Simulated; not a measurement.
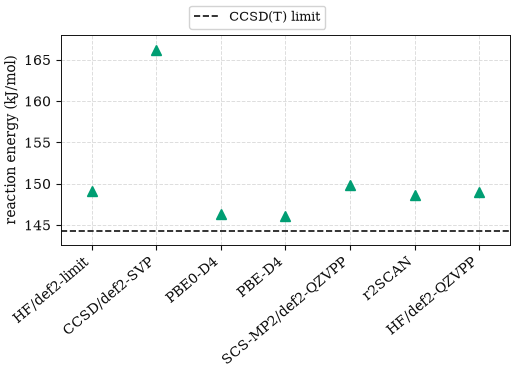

Electronic reaction energy of BSiNH₄F₂ (BN[SiH](F)F) + GaH₂F ([F][GaH2]) → GaBH₃F ([BH2][GaH][F]) + SiNH₃F₂ (N[SiH](F)F) (SMILES in brackets) at several levels (functionals in def2-TZVPP unless a basis is named), isolated molecules at PBE0-D4 triple-zeta geometries, minima by their frequencies, no zero-point or thermal terms. The line is frozen-core CCSD(T) at the basis limit (MP2 extrapolated from triple and quadruple zeta, plus CCSD(T) less MP2 in a smaller set). No dispersion term is added to r2SCAN. The distance of CCSD/def2-SVP and SCS-MP2/def2-QZVPP to the limit includes basis error. The limit lies 4.6 kJ/mol from CCSD(T)/def2-TZVPP, so the line itself is uncertain by a part of that.

> What range do the values span, the line included?

From 144.3 kJ/mol (CCSD(T) limit) to 166.2 kJ/mol (CCSD/def2-SVP).

> Give the values.

```
             level  kJ/mol  less CCSD(T) limit
     HF/def2-limit   149.1                 4.8
     CCSD/def2-SVP   166.2                21.9
           PBE0-D4   146.3                 2.0
            PBE-D4   146.1                 1.8
SCS-MP2/def2-QZVPP   149.8                 5.5
            r2SCAN   148.6                 4.3
     HF/def2-QZVPP   148.9                 4.6
     CCSD(T) limit   144.3                 0.0
```

Known limits of this run: no scalar relativity up to krypton; outer-core shells are correlated without core-valence functions, which makes the correlated values less sure; one conformer of each flexible molecule.
